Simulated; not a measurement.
# YW: a trial structure relaxed

Where does YW go from the start given, CuAu (L1_0) type (P4/mmm, No. 123)?

Method: DFT r2SCAN, scalar-relativistic, plane waves, PAW.

### Step 1. The structure to begin with

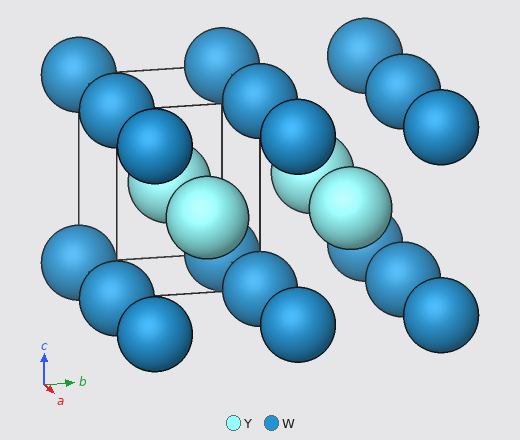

The starting structure, seen slightly off an axis (yttrium teal, tungsten blue). 2×2×1 cells are drawn. Atoms on the faces are drawn again on the opposite ones.

Coordinates:

```xyz
2
Lattice="3.2434 0.0000 0.0000 0.0000 3.2434 0.0000 0.0000 0.0000 4.2512" Properties=species:S:1:pos:R:3 pbc="T T T"
Y     1.6217    1.6217    2.1256
W     0.0000    0.0000    0.0000
```

### Step 2. Probe: one point at the start

input.yaml

```yaml
crystal:
  lattice:
    - [3.2433901536, 0.0, 0.0]
    - [0.0, 3.2433901536, 0.0]
    - [0.0, 0.0, 4.2511578085]
  atoms:
    - { symbol: "Y", position: [0.5, 0.5, 0.5] }
    - { symbol: W, position: [0.0, 0.0, 0.0] }
basis:
  ecutwfc: 500
kpoints:
  mp_grid: { grid: [6, 6, 4] }
hamiltonian:
  xc: r2scan
scf:
  occupations: { method: gaussian, width: 0.1 }
  lower_state_search: "off"
output:
  forces: true
  stress: true
  eigenvalues: true
```

Command:

```sh
$ dft run input.yaml --threads 1 --pin off --max-ram 2560MiB --backend cpu --events-out ev --progress --plain --runs-dir out
```

Log, cut to the lines that bear on the results:

```text
[...]
SCF converged after 9 iterations
Free energy (F): -14254.974126 eV
[...]
E sigma→0 (E₀):  -14254.967665 eV
Entropy (-TS):   -0.012922 eV (-6.461 meV/atom)
Fermi energy:    14.470795 eV
[...]
--- Forces (eV/Å), atoms counted from 1 ---
  atom   1  Y     -0.00000000    -0.00000000     0.00000000
  atom   2  W     -0.00000000     0.00000000     0.00000000
[...]
--- Stress (GPa, compression-positive) ---
       -4.325430       0.000000       0.000000
        0.000000      -4.325430       0.000000
        0.000000       0.000000       0.590286
  P = ⅓ Tr σ = -2.6869 GPa (-26.869 kbar)
--- Band table (eV; the first three rows and the last of 30) ---
  k-point 0: bands = ["-61.0099", "-28.6392", "-24.5535", "-24.5244", "-24.5244", "-7.9718", "-7.7184", "-7.7184", "7.8040", "11.2842", "11.7499", "14.8316", "14.8316", "16.6305", "16.6925", "18.5212", "18.9512"]
[...]
```

Wall time 2.3 s (1 thread of Intel Xeon 6975P-C (Granite Rapids), shared host); peak memory 0.44 GiB.

From the probe: pressure -2.7 GPa, largest force 0.00 eV/Å, gap on this mesh none (metal). By this gap the next run takes a mesh of 18×18×14.

[end of part 1 of 3]
